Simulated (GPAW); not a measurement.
# CO in line between two K chains: one junction, four ways to compute it

The conductance of CO in line between two K chains at zero bias, for electrons of each energy, on one geometry (GPAW), by PBE and DZP basis; PBE and SZP basis; PBE and SZ basis; LDA and DZP basis. SZ, SZP and DZP are atomic-orbital bases of growing size. The atoms stand where they were built, without relaxation. Both spins are treated alike.

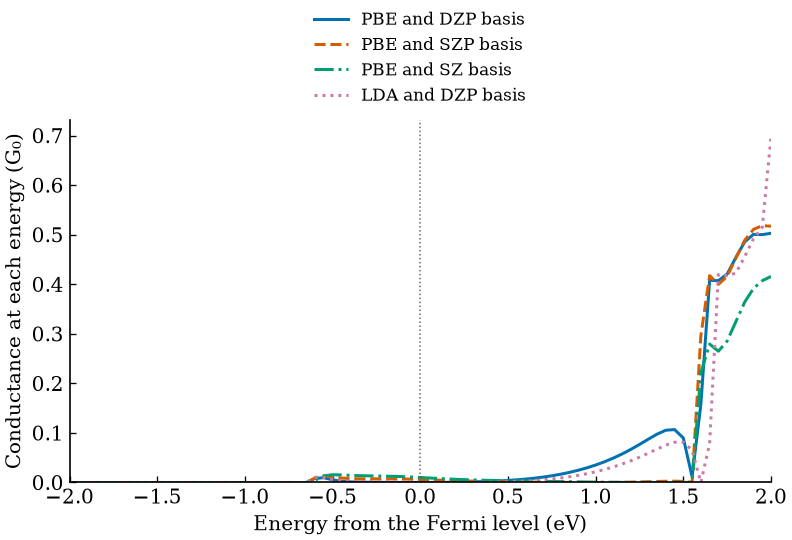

| run | conductance at the Fermi level (G₀ = 2e²/h) |
| --- | --- |
| PBE and DZP basis | 3.62 × 10⁻⁶ |
| PBE and SZP basis | 0.00615 |
| PBE and SZ basis | 0.0101 |
| LDA and DZP basis | 0.000413 |

At the Fermi level the largest conductance, 0.0101 G₀ (PBE and SZ basis), is 2800 times the smallest, 3.62 × 10⁻⁶ G₀ (PBE and DZP basis). The largest difference from the first one anywhere in the window is 0.33 G₀. Peaks and dips narrower than the step between energies can be missed or misdrawn.

Wall times in the study that this comes from, which may hold more runs than are used here (GPAW, transmission, K10CO, 12 atoms, k-mesh 1×1×2, transverse mesh 1×1), all on 1 thread of Arm Neoverse V2, shared host:

| level | basis | wall time |
| --- | --- | --- |
| PBE, LCAO | dzp | 3.8 min |
| PBE, LCAO | szp(dzp) | 2.1 min |
| PBE, LCAO | sz(dzp) | 74 s |
| LDA, LCAO | dzp | 2.4 min |
